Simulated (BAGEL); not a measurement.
# C4H11N (tert-butylamine) at B3LYP/6-31G(d) (density fitting with cc-pvqz-jkfit, spherical functions)

Aim: the energy change on altering one bond length of C4H11N (tert-butylamine) at B3LYP/6-31G* (density fitting with cc-pvqz-jkfit, spherical functions), from 2 runs. 

Program for the calculation: BAGEL 1.2.2.

## (1) The structure to begin with

C4H11N: 16 atoms, total charge 0, spin state singlet. SMILES: `CC(C)(C)N`. The shape is that of a PBE0-D4/def2-TZVP optimisation. This is one conformer, not always the lowest.

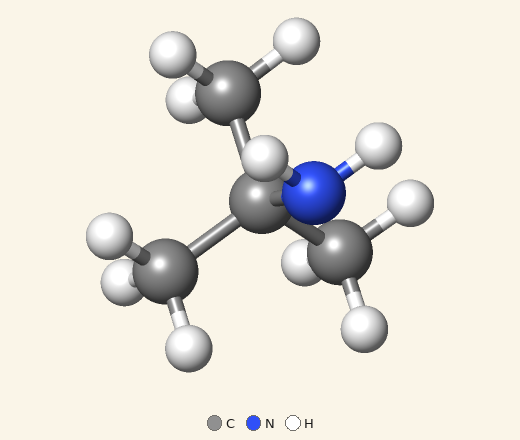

The structure, seen from a chosen angle (carbon grey, nitrogen blue, hydrogen white).

## (2) The energy at B3LYP/6-31G(d) (density fitting with cc-pvqz-jkfit, spherical functions)

The input, job.json:

```json
{ "bagel" : [

{
  "title" : "molecule",
  "basis" : "6-31gs.json",
  "df_basis" : "cc-pvqz-jkfit",
  "angstrom" : true,
  "geometry" : [
    { "atom" : "C", "xyz" : [      -0.239600,       0.658600,      -1.338700 ] },
    { "atom" : "C", "xyz" : [      -0.060500,       0.097800,       0.065900 ] },
    { "atom" : "C", "xyz" : [       1.355300,       0.368900,       0.557100 ] },
    { "atom" : "C", "xyz" : [      -0.325800,      -1.408700,       0.058800 ] },
    { "atom" : "N", "xyz" : [      -0.977400,       0.822100,       0.947900 ] },
    { "atom" : "H", "xyz" : [      -0.050800,       1.733700,      -1.344200 ] },
    { "atom" : "H", "xyz" : [      -1.260100,       0.490800,      -1.696400 ] },
    { "atom" : "H", "xyz" : [       0.443500,       0.177300,      -2.042300 ] },
    { "atom" : "H", "xyz" : [       1.492100,      -0.009500,       1.574800 ] },
    { "atom" : "H", "xyz" : [       1.554700,       1.442100,       0.564700 ] },
    { "atom" : "H", "xyz" : [       2.092300,      -0.121800,      -0.082800 ] },
    { "atom" : "H", "xyz" : [      -0.212700,      -1.824800,       1.064200 ] },
    { "atom" : "H", "xyz" : [       0.365500,      -1.938200,      -0.603300 ] },
    { "atom" : "H", "xyz" : [      -1.344000,      -1.619200,      -0.281400 ] },
    { "atom" : "H", "xyz" : [      -0.896300,       0.471000,       1.896000 ] },
    { "atom" : "H", "xyz" : [      -1.936300,       0.660000,       0.659900 ] }
  ]
},

{ "title" : "ks", "xc_func" : "b3lyp" },

{ "title" : "print", "file" : "orbitals.molden", "orbitals" : true }

]}
```

The basis set 6-31G* is read from a file made from the Basis Set Exchange's data (not shown).

Command:

```sh
BAGEL_NUM_THREADS=1 BAGEL job.json > job.out
```

What it wrote:

```text
* using 1 threads per process

  ===============================================================
  ===============================================================

  *** Geometry ***

  { "atom" : "C", "xyz" : [     -0.452778,      1.244574,     -2.529776 ] },
  { "atom" : "C", "xyz" : [     -0.114328,      0.184815,      0.124533 ] },
  { "atom" : "C", "xyz" : [      2.561146,      0.697120,      1.052766 ] },
  { "atom" : "C", "xyz" : [     -0.615673,     -2.662057,      0.111116 ] },
  { "atom" : "N", "xyz" : [     -1.847018,      1.553544,      1.791271 ] },
  { "atom" : "H", "xyz" : [     -0.095998,      3.276218,     -2.540170 ] },
  { "atom" : "H", "xyz" : [     -2.381244,      0.927478,     -3.205731 ] },
  { "atom" : "H", "xyz" : [      0.838094,      0.335048,     -3.859388 ] },
  { "atom" : "H", "xyz" : [      2.819660,     -0.017952,      2.975941 ] },
  { "atom" : "H", "xyz" : [      2.937957,      2.725174,      1.067128 ] },
  { "atom" : "H", "xyz" : [      3.953874,     -0.230169,     -0.156469 ] },
  { "atom" : "H", "xyz" : [     -0.401945,     -3.448372,      2.011047 ] },
  { "atom" : "H", "xyz" : [      0.690695,     -3.662667,     -1.140072 ] },
  { "atom" : "H", "xyz" : [     -2.539792,     -3.059845,     -0.531769 ] },
  { "atom" : "H", "xyz" : [     -1.693762,      0.890061,      3.582921 ] },
  { "atom" : "H", "xyz" : [     -3.659077,      1.247219,      1.247030 ] },

  Number of auxiliary basis functions:     1091

  Since a DF basis is specified, we compute 2- and 3-index integrals:
    o Being stored without compression. Storage requirement is 0.074 GB

  Number of basis functions:       92
  Number of electrons      :       42

    * METHOD: MOLECULE                             1.45

  *** Kohn-Sham DFT ***

    * Removing 34748 points whose weight is below 1.00e-10
    * Grid points: 203748

  === Nuclear Repulsion ===
   200.5963751541

       - DIIS with orbital gradients will be used.

  === KS iteration (b3lyp / 6-31gs.json) ===
      0       -164.65851643          0.20650721           0.94
      1       -172.92151210          0.10718096           0.91
      2       -135.67659633          0.22897744           1.22
      3       -184.26559030          0.16959702           1.03
      4       -193.32742716          0.15377829           0.96
      5       -205.44746038          0.11640706           1.04
      6       -206.06253911          0.11324755           1.08
      7       -180.23265096          0.12714605           1.13
      8       -206.01809362          0.08392357           0.95
      9       -213.09012459          0.03619188           1.01
     10       -213.51446299          0.02162422           1.12
     11       -213.76186983          0.00719893           1.02
     12       -213.77002142          0.00674775           1.08
     13       -213.79777637          0.00112757           1.09
     14       -213.79854168          0.00026094           0.98
     15       -213.79857630          0.00010166           0.96
     16       -213.79858227          0.00003253           1.03
     17       -213.79858287          0.00000586           1.11
     18       -213.79858289          0.00000209           0.92
     19       -213.79858289          0.00000096           1.06
     20       -213.79858289          0.00000017           0.95
     21       -213.79858289          0.00000007           1.05
     22       -213.79858289          0.00000002           1.03
     23       -213.79858289          0.00000001           0.94
    * SCF iteration converged.

    * Permanent dipole moment:
           (    0.136594,     0.458559,    -0.044923) a.u.

    * METHOD: KS                                  26.10

    * METHOD: PRINT                                0.01

  ===============================================================
```

It took 28 s on 1 thread of Intel Xeon 6975P-C (Granite Rapids), shared host; peak memory 0.84 GiB.

## (3) The distorted shape, same level

The input, input.json:

```json
{ "bagel": [

{
  "title": "molecule",
  "basis": "6-31gs.json",
  "df_basis": "cc-pvqz-jkfit",
  "angstrom": true,
  "geometry": [
    { "atom": "C", "xyz": [   -0.664353,    0.577268,   -1.486064 ] },
    { "atom": "C", "xyz": [   -0.485253,    0.016468,   -0.081464 ] },
    { "atom": "C", "xyz": [    1.355300,    0.368900,    0.557100 ] },
    { "atom": "C", "xyz": [   -0.750553,   -1.490032,   -0.088564 ] },
    { "atom": "N", "xyz": [   -1.402153,    0.740768,    0.800536 ] },
    { "atom": "H", "xyz": [   -0.475553,    1.652368,   -1.491564 ] },
    { "atom": "H", "xyz": [   -1.684853,    0.409468,   -1.843764 ] },
    { "atom": "H", "xyz": [    0.018747,    0.095968,   -2.189664 ] },
    { "atom": "H", "xyz": [    1.492100,   -0.009500,    1.574800 ] },
    { "atom": "H", "xyz": [    1.554700,    1.442100,    0.564700 ] },
    { "atom": "H", "xyz": [    2.092300,   -0.121800,   -0.082800 ] },
    { "atom": "H", "xyz": [   -0.637453,   -1.906132,    0.916836 ] },
    { "atom": "H", "xyz": [   -0.059253,   -2.019532,   -0.750664 ] },
    { "atom": "H", "xyz": [   -1.768753,   -1.700532,   -0.428764 ] },
    { "atom": "H", "xyz": [   -1.321053,    0.389668,    1.748636 ] },
    { "atom": "H", "xyz": [   -2.361053,    0.578668,    0.512536 ] }
  ]
},
{
  "title": "ks",
  "xc_func": "b3lyp"
},
{
  "title": "print",
  "file": "orbitals.molden",
  "orbitals": true
}

]}
```

The basis set 6-31G* is read from a file made from the Basis Set Exchange's data (not shown).

Command:

```sh
BAGEL_NUM_THREADS=1 BAGEL input.json > input.out
```

What it wrote:

```text
* using 1 threads per process

  ===============================================================
  ===============================================================

  *** Geometry ***

  { "atom" : "C", "xyz" : [     -1.255445,      1.090878,     -2.808254 ] },
  { "atom" : "C", "xyz" : [     -0.916995,      0.031120,     -0.153945 ] },
  { "atom" : "C", "xyz" : [      2.561146,      0.697120,      1.052766 ] },
  { "atom" : "C", "xyz" : [     -1.418340,     -2.815752,     -0.167362 ] },
  { "atom" : "N", "xyz" : [     -2.649685,      1.399849,      1.512794 ] },
  { "atom" : "H", "xyz" : [     -0.898665,      3.122523,     -2.818647 ] },
  { "atom" : "H", "xyz" : [     -3.183911,      0.773782,     -3.484209 ] },
  { "atom" : "H", "xyz" : [      0.035427,      0.181353,     -4.137865 ] },
  { "atom" : "H", "xyz" : [      2.819660,     -0.017952,      2.975941 ] },
  { "atom" : "H", "xyz" : [      2.937957,      2.725174,      1.067128 ] },
  { "atom" : "H", "xyz" : [      3.953874,     -0.230169,     -0.156469 ] },
  { "atom" : "H", "xyz" : [     -1.204612,     -3.602067,      1.732569 ] },
  { "atom" : "H", "xyz" : [     -0.111972,     -3.816362,     -1.418549 ] },
  { "atom" : "H", "xyz" : [     -3.342459,     -3.213540,     -0.810247 ] },
  { "atom" : "H", "xyz" : [     -2.496428,      0.736366,      3.304443 ] },
  { "atom" : "H", "xyz" : [     -4.461744,      1.093524,      0.968553 ] },

  Number of auxiliary basis functions:     1091

  Since a DF basis is specified, we compute 2- and 3-index integrals:
    o Being stored without compression. Storage requirement is 0.074 GB

  Number of basis functions:       92
  Number of electrons      :       42

    * METHOD: MOLECULE                             1.32

  *** Kohn-Sham DFT ***

    * Removing 33514 points whose weight is below 1.00e-10
    * Grid points: 204982

  === Nuclear Repulsion ===
   191.1726293338

       - DIIS with orbital gradients will be used.

  === KS iteration (b3lyp / 6-31gs.json) ===
      0       -159.55359869          0.18054086           1.02
      1       -140.74765544          0.13584160           0.92
      2       -163.63317363          0.17945709           0.98
      3       -193.05068264          0.10134663           1.12
      4       -199.08793565          0.12765887           0.95
      5       -213.23258766          0.02922842           0.95
      6       -213.15846265          0.02815710           1.07
      7       -213.73917152          0.00398726           0.91
      8       -213.74147782          0.00384064           0.94
      9       -213.75038170          0.00115588           0.92
     10       -213.75113430          0.00022756           0.95
     11       -213.75116635          0.00005669           1.01
     12       -213.75116806          0.00001780           0.92
     13       -213.75116821          0.00000932           0.95
     14       -213.75116826          0.00000261           1.15
     15       -213.75116826          0.00000069           1.02
     16       -213.75116826          0.00000035           1.01
     17       -213.75116826          0.00000004           0.99
     18       -213.75116826          0.00000002           0.90
     19       -213.75116826          0.00000001           0.94
    * SCF iteration converged.

    * Permanent dipole moment:
           (    0.212723,     0.478493,    -0.033296) a.u.

    * METHOD: KS                                  21.18

    * METHOD: PRINT                                0.01

  ===============================================================
```

Run time: 23 s. Hardware: 1 thread of Intel Xeon 6975P-C (Granite Rapids), shared host; peak memory 0.85 GiB.

## (4) Results

At B3LYP/6-31G* (density fitting with cc-pvqz-jkfit, spherical functions):

| quantity | value |
| --- | --- |
| first shape: total energy | -213.79858 Eh |
| first shape: dipole moment | 1.22 D |
| first shape: HOMO energy | -6.17 eV |
| first shape: LUMO energy | 1.90 eV |
| first shape: HOMO–LUMO gap | 8.08 eV |
| distorted shape: total energy | -213.75117 Eh |
| distorted shape: dipole moment | 1.33 D |
| distorted shape: HOMO energy | -6.12 eV |
| distorted shape: LUMO energy | 1.55 eV |
| distorted shape: HOMO–LUMO gap | 7.67 eV |
| energy change with the C2–C3 bond stretched from 1.523 to 1.980 Å | 1.290 eV |

What this shows: With the C2–C3 bond stretched from 1.523 to 1.980 Å the energy rises by 1.29 eV (124 kJ/mol). The first shape isn't relaxed at this level, so the change isn't measured from a minimum.
